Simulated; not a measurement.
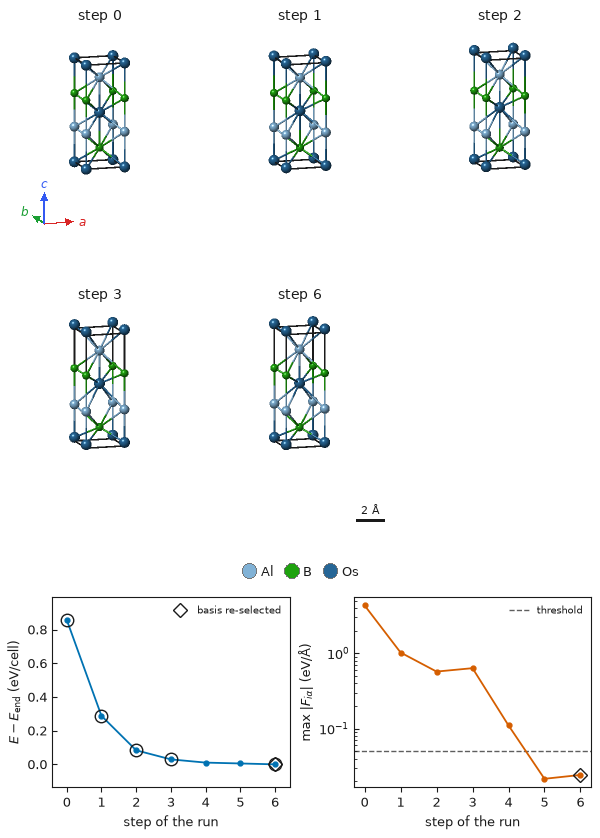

Frames of a relaxation of solid AlBOs (a generated structure, set up in I4mm) (coarse preliminary run), marked on the history of the run. Style: ball-and-stick. Shown: the conventional cell (2 times the calculation's cell), slightly off an axis. Lengths and directions refer to the drawn axes.

The calculation used DFT PBE, scalar-relativistic, plane waves, PAW.

Input
```yaml
crystal:
  lattice:
    - [-1.4438558539, 1.4438558539, 3.7991853358]
    - [1.4438558539, -1.4438558539, 3.7991853358]
    - [1.4438558539, 1.4438558539, -3.7991853358]
  atoms:
    - { symbol: Al, position: [0.33866814, 0.33866814, 0.0] }
    - { symbol: B, position: [0.66133186, 0.66133186, 0.0] }
    - { symbol: Os, position: [0.0, 0.0, 0.0] }
basis:
  ecutwfc: 420
kpoints:
  mp_grid: { grid: [10, 10, 10] }
hamiltonian:
  xc: pbe
scf:
  occupations: { method: gaussian, width: 0.1 }
output:
  forces: true
  stress: true
  eigenvalues: true
relax:
  adjacent_minimum: "off"
  f_tol: 0.05
  max_steps: 80
  cell: { stress_tol: 0.5 }
```

Command:
```bash
dft run input.yaml --threads 1 --pin off --max-ram 2560MiB --backend cpu --events-out ev --progress --plain --runs-dir out
```

Question: What happens along the run?

Answer: The largest move relative to the cell is that of Os3, 0.25 Å along +c. Largest moves by element: Os 0.25 Å, B 0.16 Å, Al 0.09 Å. Cell: a = b 2.888 → 2.895 Å (+0.3 %), c 7.598 → 8.294 Å (+9.2 %). Volume +9.7 %. Among the contacts that change: B2–Os3 2.573 → 3.225 Å, Al1–Os3 2.382 → 2.650 Å, Al1–B2 2.452 → 2.604 Å, B2–Os3 (another image) 2.382 → 2.245 Å. The space group stays I4mm (No. 107). After 5 accepted moves (6 points after the start) the energy has fallen by 0.858 eV per cell of the calculation. Largest force component: 4.3 eV/Å at the start, 0.024 eV/Å at the end. Pressure: 24.82 GPa at the start and −0.08 GPa at the end. At 1 point the geometry stayed and the basis and grid were re-selected for the new cell (energy shift of 5.3 meV per cell of the calculation at most each time). From step 0 to 1: Os3 moves most (0.10 Å), volume +6.8 %, energy −0.570 eV per cell of the calculation. From step 1 to 2: Os3 moves most (0.08 Å), volume +0.2 %, energy −0.205 eV per cell of the calculation. From step 2 to 3: Os3 moves most (0.07 Å), volume +0.2 %, energy −53.9 meV per cell of the calculation. From step 3 to 6: Al1 moves most (0.03 Å), volume +2.4 %, energy −29.5 meV per cell of the calculation.

| step | E − E(0), meV/atom | largest force component, eV/Å | pressure, GPa | volume, Å³/atom | note |
| --- | --- | --- | --- | --- | --- |
| 0 | 0.00 | 4.3201 | 24.82 | 10.560 |  |
| 1 | -190.01 | 1.0249 | 1.56 | 11.280 |  |
| 2 | -258.18 | 0.5723 | 1.69 | 11.299 |  |
| 3 | -276.15 | 0.6351 | 5.34 | 11.317 |  |
| 4 | -282.52 | 0.1105 | -1.23 | 11.662 |  |
| 5 | -284.22 | 0.0216 | -0.26 | 11.588 |  |
| 6 | -285.97 | 0.0243 | -0.08 | 11.588 | same geometry, new basis |

Timing: a run of the PBE cell relaxation behind this (3 atoms in its input) took 68 s of wall time on one thread of Arm Neoverse N1, with a peak memory of 0.36 GiB. The host was shared, so the time is rough. The program was a development build.
